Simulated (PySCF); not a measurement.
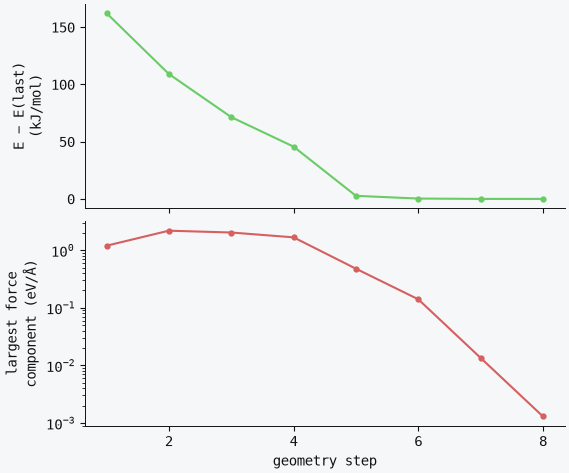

History of a geometry optimisation. The run: HgF2 molecule, by RKS-based PBE0, Hg def2-TZVP with ECP60, F def2-TZVP; non-relativistic Hamiltonian with scalar-relativistic core potentials; density fitting (PySCF). The start has point group C2v, which is kept, and the end D∞h. A held symmetry can leave a saddle point.

The optimisation met its thresholds at geometry 8, counting the start as the first. The energy fell by about 160 kJ/mol from the first step to the last. The largest force component goes from about 1.2 eV/Å at the start to 1.3 × 10⁻³ eV/Å at the end, with a peak of 2.2 eV/Å at step 2.

Cost: the PySCF run behind this (3 atoms in its input) took 7.8 s (wall time) on 4 threads (processor not recorded).
